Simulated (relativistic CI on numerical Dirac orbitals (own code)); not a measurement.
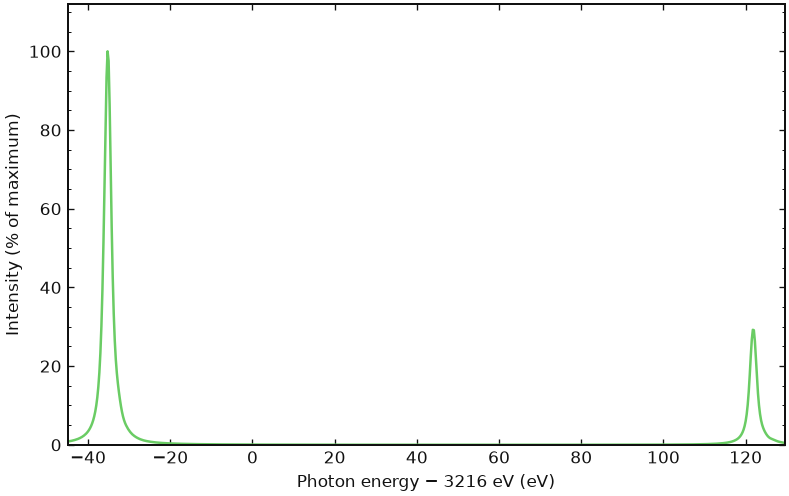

L₂,₃ X-ray absorption of Pd⁴⁺ (palladium, Z = 46), [Kr] 4d⁶, in a field of D4h symmetry with 10Dq = 25,400, Ds = −1,500, Dt = 190 cm⁻¹. Multiplet model: relativistic Dirac–Coulomb–Breit theory, one configuration a step, Slater integrals scaled by 0.8, 300 K, Voigt broadening (Lorentzian 1.6 eV, Gaussian 0.5 eV full widths), computed with a radial Dirac CI code.

What does the spectrum show?

Answer. The main maxima lie at 3180.8 eV (100) and 3337.9 eV (29), heights in % of the largest; the centroid is at 3216.0 eV. The lower edge holds 0.78 of the intensity (branching ratio, edges parted at 3264 eV), and the core spin-orbit splitting of the orbitals is 162 eV. The ground state has S = 0.12.

Note: free-ion energies, so absolute edge positions are off by a few eV from solids.
